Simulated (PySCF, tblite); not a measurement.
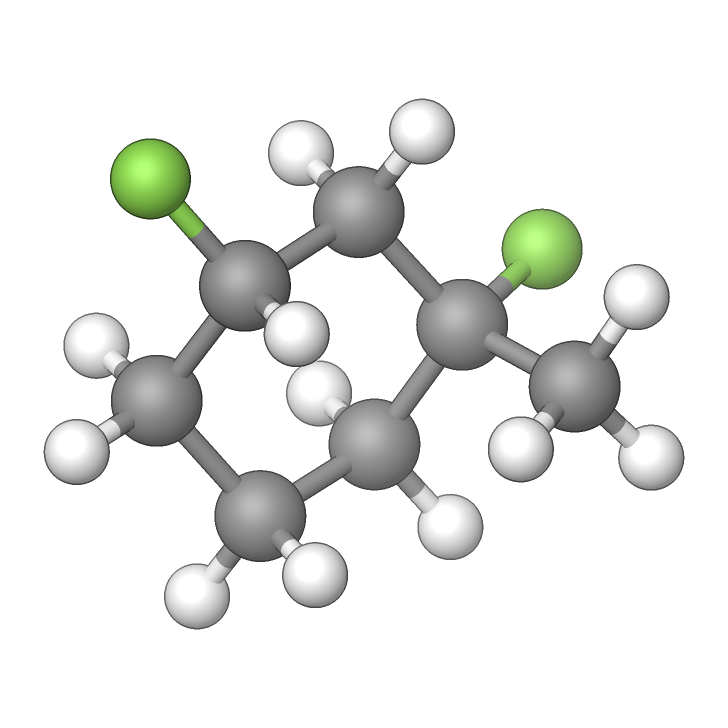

Ball-and-stick drawing of a structure. Colours: carbon grey, fluorine green, hydrogen white.

The computed structure is the end point of a GFN2-xTB optimisation. A GFN2-xTB frequency run at this geometry shows a minimum.

Describe the molecule.

It has 21 atoms: 7 carbon, 12 hydrogen and 2 fluorine (C7H12F2). SMILES: `C[C@@]1(F)CCC[C@H](F)C1`. Independent rings (smallest set): 1 of 6 members. Among its groups: C–F bond. This geometry has C1 symmetry. Coordination: 7 C tetrahedral.

The parts below concern this one geometry. Atoms keep their numbers from picture to picture.

## NMR shielding

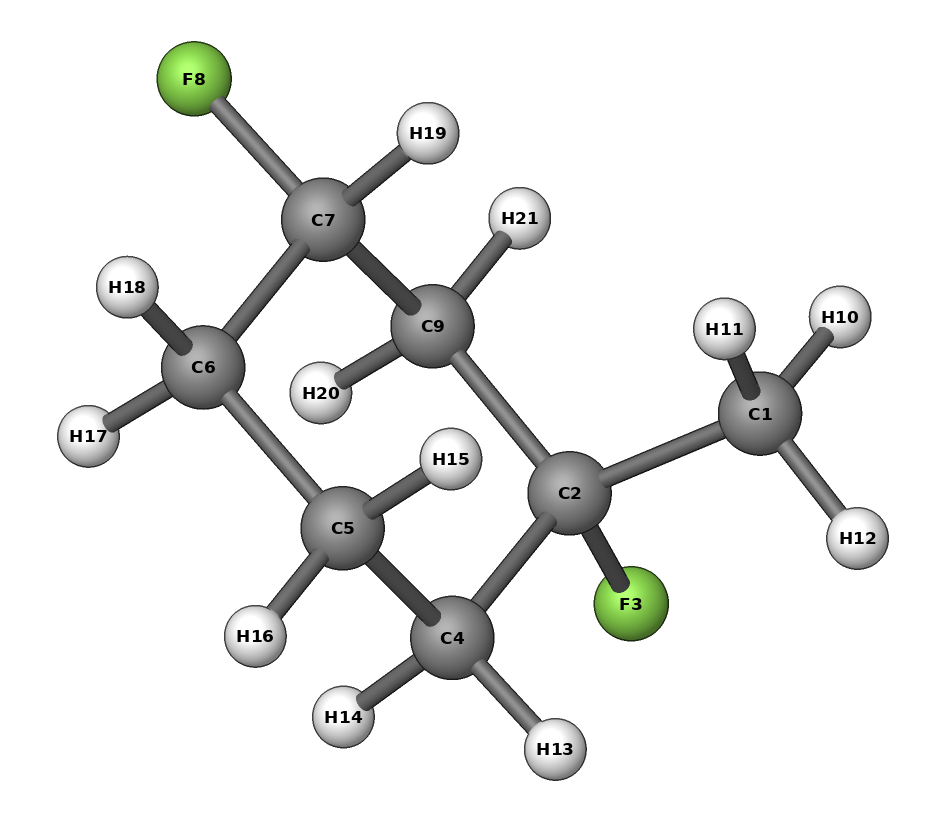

The questions are on isotropic NMR shieldings of the F atoms. A GFN2-xTB frequency run at this geometry shows a minimum. Level of theory: GIAO PBE0/pcSseg-1 NMR shielding, non-relativistic, gas phase (PySCF 2.14.0).

Give the isotropic NMR shieldings of the F atoms atom by atom.

| atom | σ (ppm) |
| --- | --- |
| F3 | 327.8 |
| F8 | 374.4 |

## Electronic properties

A GFN2-xTB frequency run at this geometry shows a minimum. Level of theory: PBE0/pcSseg-1, gas phase (PySCF 2.14.0).

Computed properties:

- dipole moment: 2.39 D
- HOMO energy (Kohn–Sham orbital): −8.75 eV
- LUMO energy (Kohn–Sham orbital): 1.13 eV
- HOMO–LUMO gap: 9.88 eV

## Bond orders

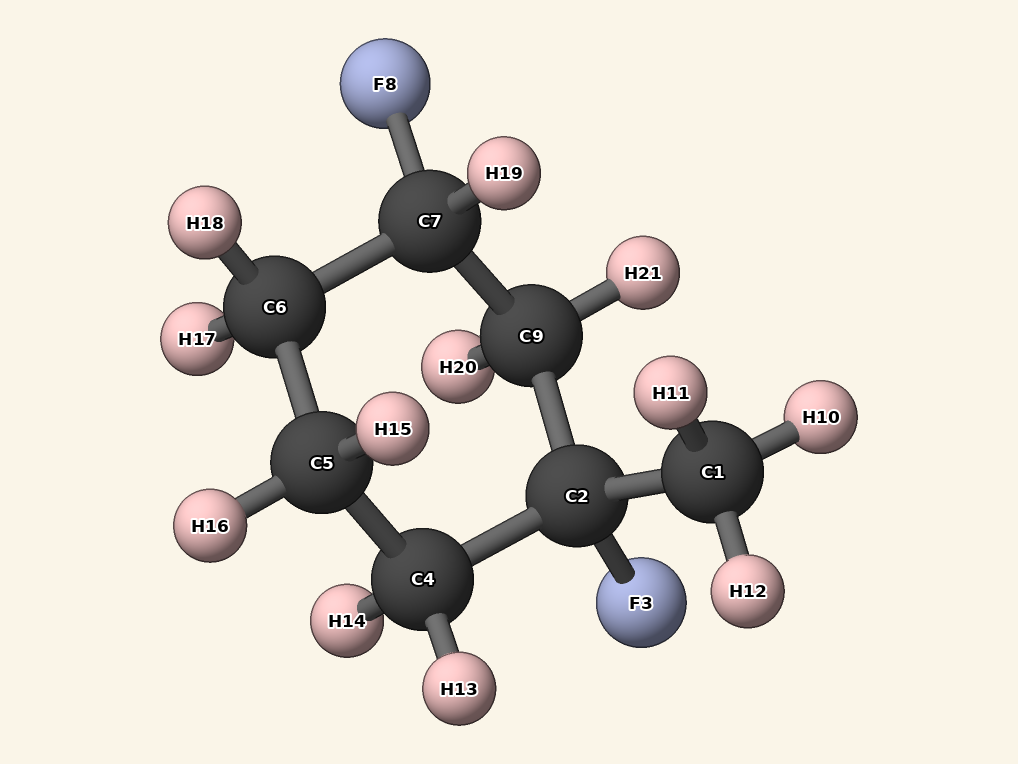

The thickness of each stick grows with its Mayer bond order. A GFN2-xTB frequency run at this geometry shows a minimum. Level of theory: PBE0/pcSseg-1 (PySCF 2.14.0).

List the Mayer bond orders of C1–C2, C2–F3, C2–C4, C2–C9, C4–C5, C5–C6, C6–C7, C7–F8, C7–C9 (bonds between heavy atoms, one of each equivalent set).

```tsv
bond	Mayer order	length (Å)
C1–C2	1.00	1.523
C2–F3	0.84	1.400
C2–C4	1.00	1.531
C2–C9	0.99	1.530
C4–C5	1.02	1.526
C5–C6	1.02	1.525
C6–C7	1.01	1.523
C7–F8	0.86	1.384
C7–C9	1.00	1.524
```

Wall time with 21 atoms in the input: PBE0/pcSseg-1 NMR shielding in PySCF, 43 s, on one thread of Arm Neoverse V1. The hosts were shared with other jobs.
